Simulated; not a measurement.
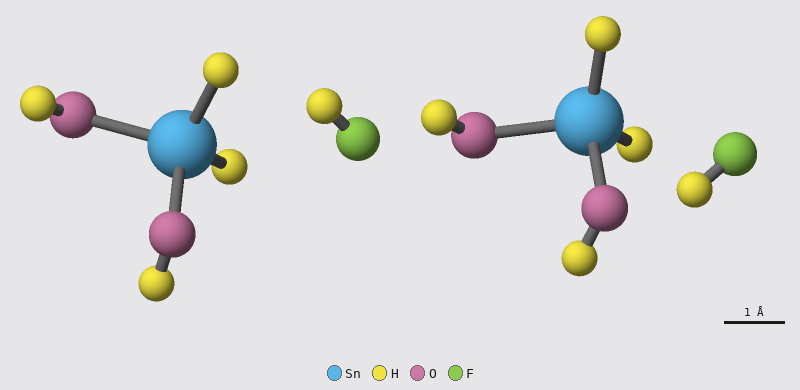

Two geometries of SnH₅O₂F, drawn at one scale. One is the start of a relaxation, the other its converged end. The picture is a ball-and-stick view, seen at a tilt.

Computed with RKS PBE0-D4/def2-SVP. Set-up: no spin polarisation; force threshold 0.03 eV/Å; at most 50 steps.

Question: Which one is relaxed?

Answer: The right one is the relaxed one. The run was meant to prepare an end point of a later path (reaction) calculation, from a guessed geometry; whether the relaxed structure still is that end point isn't judged here. The atom that moves furthest after the best rigid fit is an H atom (1.48 Å). Largest moves by element: H 1.48 Å, O 0.70 Å, F 0.46 Å, Sn 0.41 Å. Among the contacts that change: F–Sn 3.068 → 2.696 Å, H–Sn 2.808 → 2.500 Å, O–Sn 1.981 → 2.035 Å, F–H 0.924 → 0.968 Å. Among the angles between lasting bonds that change: O–Sn–O 107.7° → 101.5°, H–Sn–H 119.2° → 124.2°, H–Sn–O 101.2° → 105.0°. Among other motions, groups turn about O–Sn by about 25°. Over 17 accepted moves (21 points after the start) the energy falls by 55.8 kJ/mol. The largest force component goes from 0.21 to 0.025 eV/Å. The line search rejected the trial steps at points 1, 4, 17, 20 of the run, counted from 0.

Run time: a run of the PBE0-D4/def2-SVP relaxation behind this (9 atoms in its input) took 59 s of wall time on 2 threads of Arm Neoverse V1, with a peak memory of 0.2 GiB. Launch command: `dft run input.yaml --threads 2 --pin off --max-ram 3072MiB --backend cpu --events-out ev --progress --plain --runs-dir out`. The host was shared, so the time is rough. The program was a development build.
